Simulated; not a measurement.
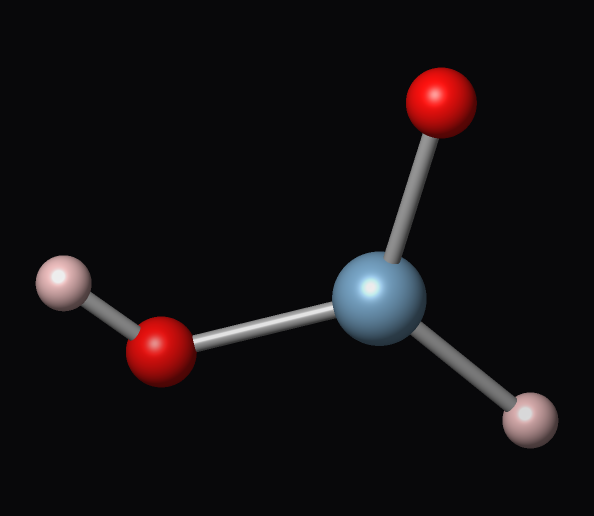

A ball-and-stick model of a molecule. Colours: oxygen red, aluminium light blue, hydrogen pink.

Charge 0, doublet. The computed structure is the end point of a PBE0-D4/def2-TZVP optimisation. No frequency run is at hand to confirm it as a minimum.

Count the atoms of each element.

AlH₂O₂, 5 atoms: 1 aluminium, 2 hydrogen and 2 oxygen.

What is the point group of this geometry?

Cs.

How many atoms are distinct by symmetry?

5: 1 O, 1 Al, 1 O, 1 H, 1 H.

More results for the same structure follow; atom numbers are the same in all pictures, views and colours differ.

### Electronic properties

No frequency run is at hand to confirm it as a minimum. Properties computed with UHF-CCSD(T), frozen core/def2-TZVPP.

Computed properties:

- ⟨S²⟩ of the determinant: 0.757
- T1 diagnostic: 0.014

### Charges

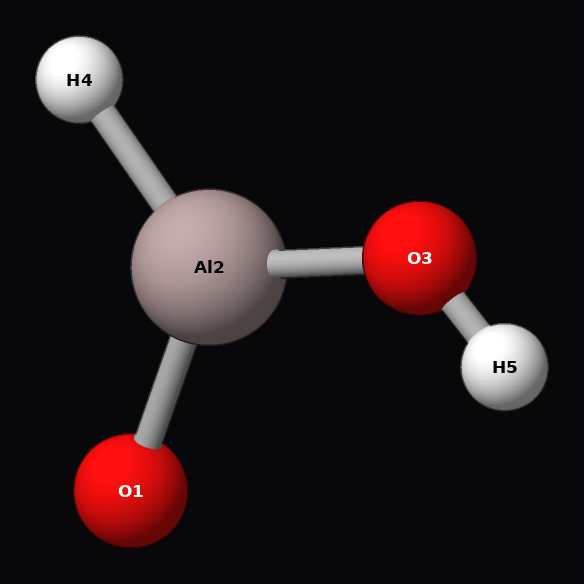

The questions are on Mulliken charges. No frequency run is at hand to confirm it as a minimum. Level of theory: UKS PBE0-D4/def2-TZVP.

Which atom carries the highest charge (most positive or least negative)?

Al2 (0.61 e).

And the lowest?

O3 (−0.55 e).

List the Mulliken charges.

```csv
atom,value (e)
O1,−0.31
Al2,0.61
O3,−0.55
H4,−0.08
H5,0.32
```

### Dipole moment

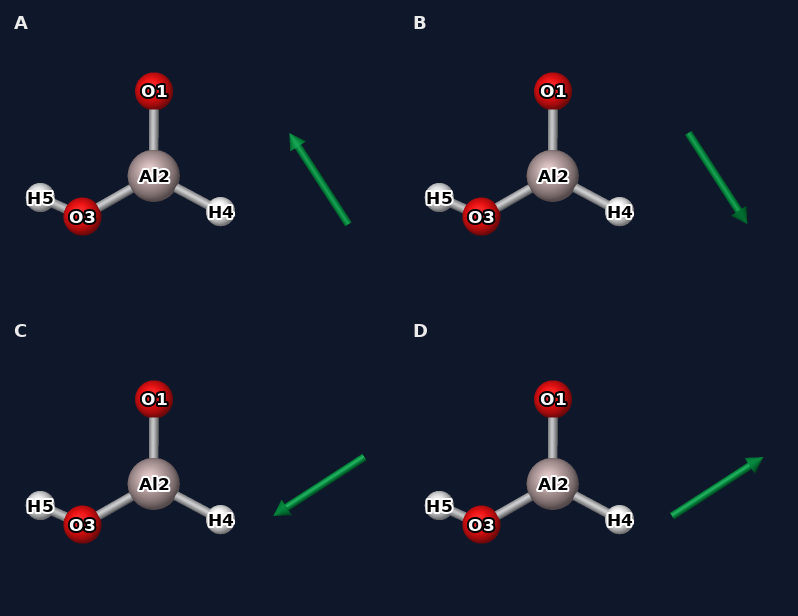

The same molecule four times, each with an arrow. No frequency run is at hand to confirm it as a minimum. Method: UKS PBE0-D4/def2-TZVP.

Which arrow points along the dipole moment, from the negative to the positive end?

C. The dipole moment is 1.03 D; it points from the side of O1 to the side of H5 (the outermost atoms at the two ends).

Mulliken values depend strongly on the basis set and can even reverse the polarity of a bond.

Wall time of the runs with 5 atoms in the input: PBE0-D4/def2-TZVP, 35 s; CCSD(T)/def2-TZVPP, 47 s. They ran on 2 threads of Arm Neoverse V1. Launch command: `dft run in.yaml --threads 2 --pin off --events-out ev --progress --plain --max-ram 4352MiB`. The times give a sense of scale, and aren't a controlled comparison. The hosts were shared, and the program was a development build.
